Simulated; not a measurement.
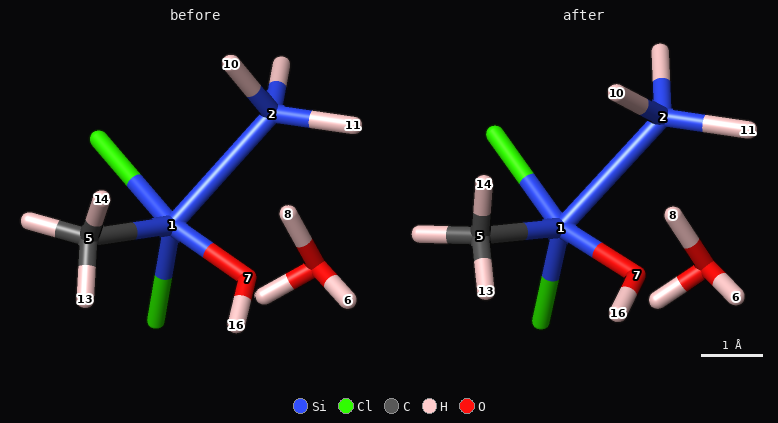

The structure of CH10Cl2O2Si2 before (left) and after (right) a constrained relaxation, at one scale.

Style: stick. Shown at a tilt.

The reaction that was planned forms Si1–O7, H6–O9, Si2–H8 and breaks Si1–Si2, H6–O7, H8–O9 (atoms numbered from 1 in input order).

The calculation used RKS PBE0-D4/def2-SVP. Settings: held fixed: the distance between atoms 1 (Si) and 7 (O), the distance between atoms 6 (H) and 9 (O), the distance between atoms 2 (Si) and 8 (H), the distance between atoms 1 (Si) and 2 (Si), the distance between atoms 6 (H) and 7 (O), the distance between atoms 8 (H) and 9 (O), counting from 1; force threshold 0.04 eV/Å; at most 150 steps.

**Describe what moved and what it gained.**

Over 7 accepted moves (8 points after the start) the energy falls by 5.52 kcal/mol. Largest force component left free by the constraints: 0.64 eV/Å at the start, 0.035 eV/Å at the end. The line search rejected the trial step at point 6 of the run, counted from 0. An H atom moves most after the best rigid fit: 0.53 Å. By element the largest moves are H 0.53 Å, Cl 0.16 Å, Si 0.07 Å, C 0.07 Å, O 0.06 Å. Among the contacts that change: Cl–H 1.898 → 2.036 Å, Cl–Si 2.238 → 2.183 Å, Cl–Si 2.265 → 2.217 Å, H–Si 1.462 → 1.499 Å. Bond angles that change, for instance: Si–Si–H 94.7° → 79.9°, Si–O–H 121.0° → 113.5°, Cl–Si–O 91.9° → 96.9°. The run took about 14 s of wall time on a shared GPU.

Hardware used: one NVIDIA H100 GPU, with 4 threads of AMD EPYC 7R13. The host and GPU were shared, and the program was a development build.
